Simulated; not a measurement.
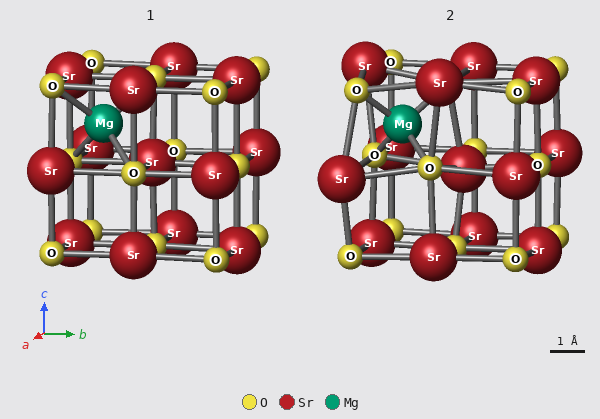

Two geometries of a defect cell of composition O32Sr32Mg (cell charge −1), drawn at one scale. One is the start of a relaxation, the other its converged end. A ball-and-stick model of the atoms within 5.0 Å of the atom that moves most (axes of the cell of the calculation (origin shifted)), seen slightly off an axis.

Computed with DFT, PBEsol, PAW, plane waves. Settings: plane-wave cutoff 420 eV; k-point mesh 1 × 1 × 1; mesh shifted by (0.25, 0.25, 0.25); collinear spin; atoms relaxed in a fixed cell; force threshold 0.03 eV/Å; at most 80 steps.

> Which of the two is the end point?

Structure 2 is the relaxed one. The energy falls by 6.185 eV per cell of the calculation in 4 geometry steps. The largest force component goes from 4.1 to 0.016 eV/Å. The largest moves, 0.44 Å, are those of Sr atoms. Largest moves by element: Sr 0.44 Å, O 0.29 Å, Mg 0.04 Å. The lattice vectors keep their values. Among the contacts that change: Sr–Sr 3.596 → 4.300 Å, Mg–Sr 2.171 → 2.632 Å, Mg–Sr 2.226 → 2.633 Å, Mg–Sr 2.277 → 2.633 Å. Among the angles between lasting bonds that change: O–Sr–O 91.7° → 72.9°, O–Sr–O 91.1° → 72.7°, O–Sr–O 177.7° → 161.1°. The program noted that the starting moments weren't kept.

Limits of the set-up: the cell is charged, on a uniform background, and energies carry no finite-size correction.

Timing: the PBEsol relaxation behind this (65 atoms in its input) took 10 s of wall time on one NVIDIA GB300 GPU, with 8 threads of Arm Neoverse V2. The command was `dft run in.yaml --threads 8 --pin off --max-ram 118750MiB --runs-dir r --events-out ev --progress --plain --backend cuda --devices 0,`. The host was shared, and the program was a development build.
